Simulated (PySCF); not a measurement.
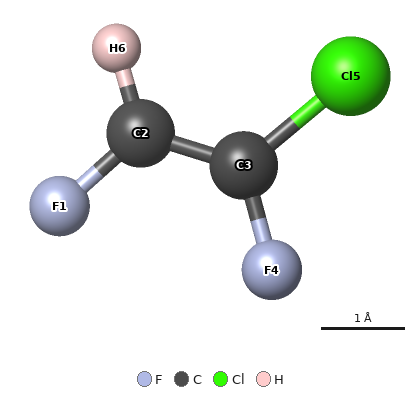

Figure 1. The structure as given in the input (ball-and-stick view, seen on its broad side; atoms are numbered from 1 in the order of the input). Bond lengths as drawn: C–C 1.32 Å, C–Cl 1.70 Å, C–F 1.32 to 1.33 Å and C–H 1.08 Å.

**Property calculation, with input and output: C$_{2}$HClF$_{2}$**

System: C$_{2}$HClF$_{2}$, SMILES FC=C(F)Cl.
Method: PBE/def2-TZVP, RKS (PySCF 2.14.0).

The geometry comes from this level: PBE0-D4/def2-TZVP.

### Input (input.py)
```python
import numpy
from pyscf import gto, scf, dft, lo

mol = gto.M(
    atom='geometry.xyz',
    spin=0,
    max_memory=1860,
    basis='def2-tzvp',
    verbose=3,
)

mf = dft.RKS(mol, xc='pbe')
mf.conv_tol = 1e-10
mf.grids.level = 0
mf.kernel()
if not mf.converged:
    mf = mf.newton().run(mf.mo_coeff, mf.mo_occ)

energy = mf.e_tot
print('E = %.10f Eh' % energy)
mf.analyze()
quad = mf.quad_moment()
occ = mf.mo_coeff[:, mf.mo_occ > 0]
iaos = lo.vec_lowdin(lo.iao.iao(mol, occ), mf.get_ovlp())
c = iaos.T @ mf.get_ovlp() @ occ
pop_iao, q_iao = scf.hf.mulliken_pop(lo.iao.reference_mol(mol), (c * mf.mo_occ[mf.mo_occ > 0]) @ c.T, numpy.eye(c.shape[0]), verbose=0)
print('IAO charges', numpy.round(q_iao, 4))
```

### File geometry.xyz
```
6
C2HClF2
F      0.146600    -1.084800     1.451900
C     -0.051300     0.001600     0.711600
C      0.060900    -0.043500    -0.606500
F      0.370700    -1.149700    -1.255800
Cl    -0.180800     1.313400    -1.603300
H     -0.304100     0.899300     1.256000
```

Command:
```bash
OMP_NUM_THREADS=1 python input.py
```

### The program's output
```
converged SCF energy = -736.312434840488
E = -736.3124348405 Eh
**** MO energy ****
MO #1   energy= -100.69490023183   occ= 2
MO #2   energy= -24.3037959754997  occ= 2
MO #3   energy= -24.2893436738227  occ= 2
MO #4   energy= -10.0210370836179  occ= 2
MO #5   energy= -9.9728505181246   occ= 2
MO #6   energy= -9.2045220475261   occ= 2
MO #7   energy= -7.03032004689435  occ= 2
MO #8   energy= -7.01927587665652  occ= 2
MO #9   energy= -7.01910045384404  occ= 2
MO #10  energy= -1.17045442959847  occ= 2
MO #11  energy= -1.14643959482669  occ= 2
MO #12  energy= -0.82865780402134  occ= 2
MO #13  energy= -0.703615811959004 occ= 2
MO #14  energy= -0.575589073765552 occ= 2
MO #15  energy= -0.520240079340098 occ= 2
MO #16  energy= -0.503975069600999 occ= 2
MO #17  energy= -0.456070539641753 occ= 2
MO #18  energy= -0.452332496120101 occ= 2
MO #19  energy= -0.413916632972705 occ= 2
MO #20  energy= -0.378183256116181 occ= 2
MO #21  energy= -0.344516586282401 occ= 2
MO #22  energy= -0.331219380480536 occ= 2
MO #23  energy= -0.311012488172826 occ= 2
MO #24  energy= -0.225518094616881 occ= 2
MO #25  energy= -0.0350815541026449 occ= 0
MO #26  energy= -0.0213054558537621 occ= 0
MO #27  energy= 0.0120422302576032 occ= 0
MO #28  energy= 0.0538040046217375 occ= 0
MO #29  energy= 0.0984791719894532 occ= 0
MO #30  energy= 0.135355592746768  occ= 0
MO #31  energy= 0.177626861599252  occ= 0
MO #32  energy= 0.193457445026458  occ= 0
MO #33  energy= 0.213508500667524  occ= 0
MO #34  energy= 0.234706375756279  occ= 0
MO #35  energy= 0.246926486361304  occ= 0
MO #36  energy= 0.270193870485008  occ= 0
MO #37  energy= 0.297800648765116  occ= 0
MO #38  energy= 0.305412916324755  occ= 0
MO #39  energy= 0.3233780984879    occ= 0
MO #40  energy= 0.342105982568511  occ= 0
MO #41  energy= 0.347006166380978  occ= 0
MO #42  energy= 0.386645072512481  occ= 0
MO #43  energy= 0.388192307692041  occ= 0
MO #44  energy= 0.418778420228202  occ= 0
MO #45  energy= 0.424855669383363  occ= 0
MO #46  energy= 0.46307495302236   occ= 0
MO #47  energy= 0.54852293937437   occ= 0
MO #48  energy= 0.55113583030809   occ= 0
MO #49  energy= 0.587581619952959  occ= 0
MO #50  energy= 0.602988961670205  occ= 0
MO #51  energy= 0.626774476269246  occ= 0
MO #52  energy= 0.663024729741419  occ= 0
MO #53  energy= 0.688791424414155  occ= 0
MO #54  energy= 0.718318742003611  occ= 0
MO #55  energy= 0.723862028701406  occ= 0
MO #56  energy= 0.804423532154118  occ= 0
MO #57  energy= 0.86357291664071   occ= 0
MO #58  energy= 0.895832948716174  occ= 0
MO #59  energy= 0.908576760610032  occ= 0
MO #60  energy= 0.968523998140757  occ= 0
MO #61  energy= 0.983160122797483  occ= 0
MO #62  energy= 1.0232255607451    occ= 0
MO #63  energy= 1.04534059346418   occ= 0
MO #64  energy= 1.1171916964109    occ= 0
MO #65  energy= 1.17060422689357   occ= 0
MO #66  energy= 1.29014830179599   occ= 0
MO #67  energy= 1.30131456543827   occ= 0
MO #68  energy= 1.44291417522588   occ= 0
MO #69  energy= 1.44372599569062   occ= 0
MO #70  energy= 1.48085257440442   occ= 0
MO #71  energy= 1.62545723238239   occ= 0
MO #72  energy= 1.63981544381357   occ= 0
MO #73  energy= 1.65659629014532   occ= 0
MO #74  energy= 1.66845014755722   occ= 0
MO #75  energy= 1.6987711164453    occ= 0
MO #76  energy= 1.70615038363334   occ= 0
MO #77  energy= 1.71069890041452   occ= 0
MO #78  energy= 1.74348149978396   occ= 0
MO #79  energy= 1.79583103954631   occ= 0
MO #80  energy= 1.86359692670764   occ= 0
MO #81  energy= 1.88066927935358   occ= 0
MO #82  energy= 1.89160987873912   occ= 0
MO #83  energy= 1.95535671952936   occ= 0
MO #84  energy= 1.97459405731196   occ= 0
MO #85  energy= 1.99675961148148   occ= 0
MO #86  energy= 2.05866390015513   occ= 0
MO #87  energy= 2.06598988308448   occ= 0
MO #88  energy= 2.07770960863498   occ= 0
MO #89  energy= 2.08132919632167   occ= 0
MO #90  energy= 2.10901546413085   occ= 0
MO #91  energy= 2.11786784396943   occ= 0
MO #92  energy= 2.14428066245592   occ= 0
MO #93  energy= 2.24174979941768   occ= 0
MO #94  energy= 2.26898434522144   occ= 0
MO #95  energy= 2.33347312748208   occ= 0
MO #96  energy= 2.34256162062507   occ= 0
MO #97  energy= 2.40997013175491   occ= 0
MO #98  energy= 2.41064895370628   occ= 0
MO #99  energy= 2.52387492928622   occ= 0
MO #100 energy= 2.54116647096109   occ= 0
MO #101 energy= 2.60682737358054   occ= 0
MO #102 energy= 2.70843820644075   occ= 0
MO #103 energy= 2.7124263551754    occ= 0
MO #104 energy= 2.75018872108685   occ= 0
MO #105 energy= 2.75091407608949   occ= 0
MO #106 energy= 2.85755131716717   occ= 0
MO #107 energy= 2.89517474471192   occ= 0
MO #108 energy= 2.95419863978853   occ= 0
MO #109 energy= 2.95761947360447   occ= 0
MO #110 energy= 2.97117824176719   occ= 0
MO #111 energy= 3.0545945730804    occ= 0
MO #112 energy= 3.06067521432072   occ= 0
MO #113 energy= 3.09212264680887   occ= 0
MO #114 energy= 3.14227318219877   occ= 0
MO #115 energy= 3.20830919545552   occ= 0
MO #116 energy= 3.26179661468237   occ= 0
MO #117 energy= 3.27029534623384   occ= 0
MO #118 energy= 3.30298260856915   occ= 0
MO #119 energy= 3.35962677798121   occ= 0
MO #120 energy= 3.49462790291404   occ= 0
MO #121 energy= 3.55009615465604   occ= 0
MO #122 energy= 3.61377771779144   occ= 0
MO #123 energy= 3.67563396758682   occ= 0
MO #124 energy= 3.70546641370167   occ= 0
MO #125 energy= 3.74327183835759   occ= 0
MO #126 energy= 3.84847491653798   occ= 0
MO #127 energy= 3.89799590057369   occ= 0
MO #128 energy= 4.04807480991389   occ= 0
MO #129 energy= 4.17305632060114   occ= 0
MO #130 energy= 4.20184406677633   occ= 0
MO #131 energy= 4.34708079763455   occ= 0
MO #132 energy= 4.4669243910424    occ= 0
MO #133 energy= 4.5742684702236    occ= 0
MO #134 energy= 4.85150617282433   occ= 0
MO #135 energy= 5.38346199582084   occ= 0
MO #136 energy= 6.69312361401652   occ= 0
MO #137 energy= 6.69634555828534   occ= 0
MO #138 energy= 6.70690072691998   occ= 0
MO #139 energy= 6.72006806274727   occ= 0
MO #140 energy= 6.78133970080088   occ= 0
MO #141 energy= 6.82255558728364   occ= 0
MO #142 energy= 6.85814147712307   occ= 0
MO #143 energy= 6.90218757311806   occ= 0
MO #144 energy= 7.01626042598751   occ= 0
MO #145 energy= 7.09903516906107   occ= 0
MO #146 energy= 7.14370649358482   occ= 0
MO #147 energy= 7.19172670836316   occ= 0
MO #148 energy= 7.25573865052657   occ= 0
MO #149 energy= 7.45177084644804   occ= 0
MO #150 energy= 8.12505977028219   occ= 0
MO #151 energy= 8.17175396764649   occ= 0
MO #152 energy= 8.18625190234397   occ= 0
MO #153 energy= 8.26455142245975   occ= 0
MO #154 energy= 8.53571729077897   occ= 0
MO #155 energy= 8.62160031159658   occ= 0
MO #156 energy= 8.63598619488057   occ= 0
MO #157 energy= 8.75953219921152   occ= 0
MO #158 energy= 8.78895284162189   occ= 0
MO #159 energy= 8.87005607314646   occ= 0
MO #160 energy= 10.5148854326675   occ= 0
MO #161 energy= 10.5744156464976   occ= 0
MO #162 energy= 11.0824708710527   occ= 0
MO #163 energy= 21.8900587516004   occ= 0
MO #164 energy= 22.5297623491462   occ= 0
MO #165 energy= 25.4330410504514   occ= 0
MO #166 energy= 56.5241827902812   occ= 0
MO #167 energy= 56.866059462982    occ= 0
 ** Mulliken atomic charges  **
charge of    0F =     -0.22349
charge of    1C =      0.07673
charge of    2C =      0.19317
charge of    3F =     -0.20713
charge of    4Cl =      0.01438
charge of    5H =      0.14634
Dipole moment(X, Y, Z, Debye): -0.32041,  1.23710,  0.38198
Traceless quadrupole moment (Debye*A):

IAO charges [-0.2348  0.0565  0.182  -0.217   0.037   0.1762]
```

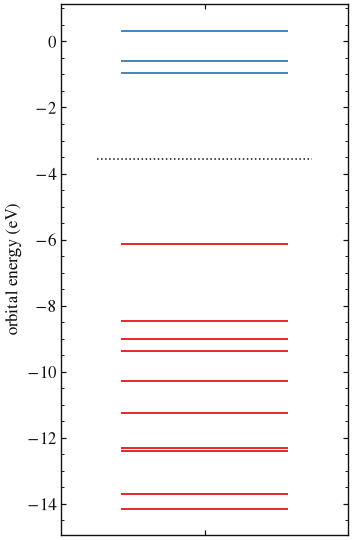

Figure 2. Orbital energies near the frontier; the dotted line parts filled from empty levels, and levels within 0.02 eV of each other stand side by side. Highest filled −6.14 eV, lowest empty −0.95 eV, 5.19 eV apart.

### Key numbers

```json
{"quantity": "outcome", "value": "converged"}
{"quantity": "total energy", "value": "−736.312435 hartree"}
{"quantity": "basis functions", "value": "167"}
{"quantity": "HOMO", "value": "−6.14 eV"}
{"quantity": "LUMO", "value": "−0.95 eV"}
{"quantity": "dipole moment", "value": "1.33 D"}
{"quantity": "hardware", "value": "1 thread of Arm Neoverse V2, 24 GiB of memory available, shared host"}
{"quantity": "wall time", "value": "6 s"}
{"quantity": "peak memory", "value": "0.92 GiB"}
```
